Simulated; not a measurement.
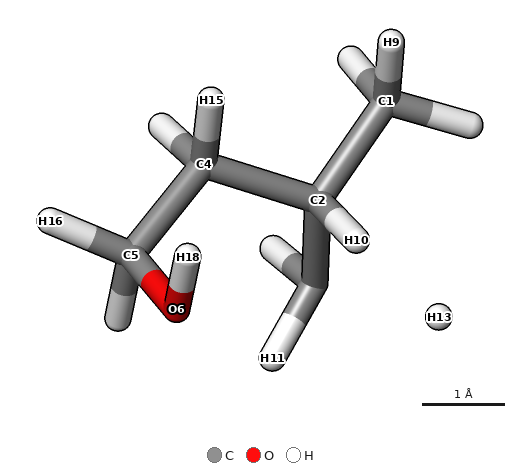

**Figure 1.** The input geometry (stick view, seen at a tilt; atoms are numbered from 1 in the order of the input). Sticks are drawn by distance; a stretched bond gets none, so the picture shows separate pieces. Bond lengths as drawn: C–C 1.52 to 1.53 Å, C–H 1.09 to 1.10 Å, C–O 1.41 Å and H–O 0.96 Å.

## Run report: C₅H₁₂O, single-point calculation

System: C₅H₁₂O (3-methyl-1-butanol).
Method: PBE/6-31G*, RKS.

A bond length was changed on purpose from its optimised value.

The input:
```yaml
crystal:
  periodic: [false, false, false]
  atoms:
    - {symbol: C, position_ang: [0.977725, -0.642383, 1.315410]}
    - {symbol: C, position_ang: [0.152545, -0.004503, 0.207660]}
    - {symbol: C, position_ang: [-0.851755, -0.998923, -0.356360]}
    - {symbol: C, position_ang: [1.069545, 0.560677, -0.873800]}
    - {symbol: C, position_ang: [0.371845, 1.351187, -1.964440]}
    - {symbol: O, position_ang: [-0.375825, 2.445127, -1.470870]}
    - {symbol: H, position_ang: [0.339875, -1.014983, 2.120920]}
    - {symbol: H, position_ang: [1.555545, -1.489833, 0.931790]}
    - {symbol: H, position_ang: [1.684025, 0.070687, 1.749390]}
    - {symbol: H, position_ang: [-0.408245, 0.834717, 0.635160]}
    - {symbol: H, position_ang: [-1.517505, -0.538273, -1.088710]}
    - {symbol: H, position_ang: [-0.339365, -1.835673, -0.843300]}
    - {symbol: H, position_ang: [-1.789310, -1.618890, 0.836790]}
    - {symbol: H, position_ang: [1.627615, -0.259343, -1.344990]}
    - {symbol: H, position_ang: [1.823785, 1.204747, -0.401280]}
    - {symbol: H, position_ang: [1.112145, 1.686957, -2.703760]}
    - {symbol: H, position_ang: [-0.346355, 0.724147, -2.497490]}
    - {symbol: H, position_ang: [0.226305, 3.037537, -1.013030]}
basis:
  gaussian: {orbitals: 6-31G_st_-spherical.json}
hamiltonian: {xc: {name: PBE}}
accuracy: high
output: {orbitals: {seedname: orbitals}}
```

Run on 1 thread of Arm Neoverse V1, 24 GiB of memory available, shared host.

Run as:
```bash
dft run job.yaml --threads 1 --pin off --max-ram 3480MiB --events-out events.jsonl --progress --plain --runs-dir runs
```

What the program printed:
```
Functional definition: PBE
  name "PBE"
  parameter kappa = 0.804
  parameter beta = 0.06672455060314922
  exchange = pbe_x(kappa = kappa, mu = beta*pi^2/3)
  correlation = pbe_c(beta = beta)
2818 factors; integrals over basis functions are off by at most 4.6e-9 eV
mean field evaluation 1: about -7400.8356 eV, gradient 7.8e1 eV
mean field evaluation 2: about -7374.8828 eV, gradient 1.2e2 eV
mean field evaluation 4: about -7415.6887 eV, gradient 7.4e0 eV
mean field evaluation 8: about -7415.7936 eV, gradient 5.9e-1 eV
mean field evaluation 16: about -7415.7944 eV, gradient 3.8e-5 eV
mean field -7415.79441616 eV, -272.5254181879 hartree, gradient 4.3e-8 eV, S^2 0.000000; 0 other end points of the search recorded, 0 dependent functions left out
reference -7415.79441917 eV, -272.5254182984 hartree; 25, 25 occupied and 83, 83 virtual orbitals, 2818 factors
Total energy: -7415.79441917 eV, -272.5254182984 hartree
```

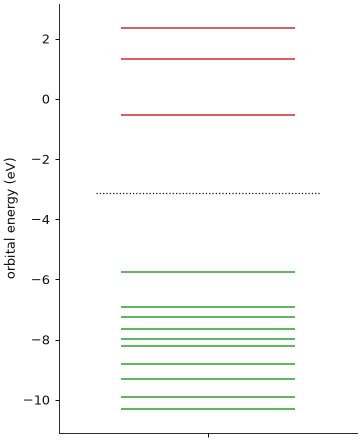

**Figure 2.** Orbital energies near the frontier; the dotted line parts filled from empty levels, and levels within 0.02 eV of each other stand side by side. Highest filled −5.76 eV, lowest empty −0.52 eV, 5.24 eV apart.

Key numbers:

| quantity | value |
| --- | --- |
| outcome | converged |
| total energy | −272.525418 hartree |
| basis functions | 108 |
| SCF solution under orbital rotations | stable |
| HOMO | −5.76 eV |
| LUMO | −0.52 eV |
| wall time | 15 s |
| peak memory | 0.37 GiB |
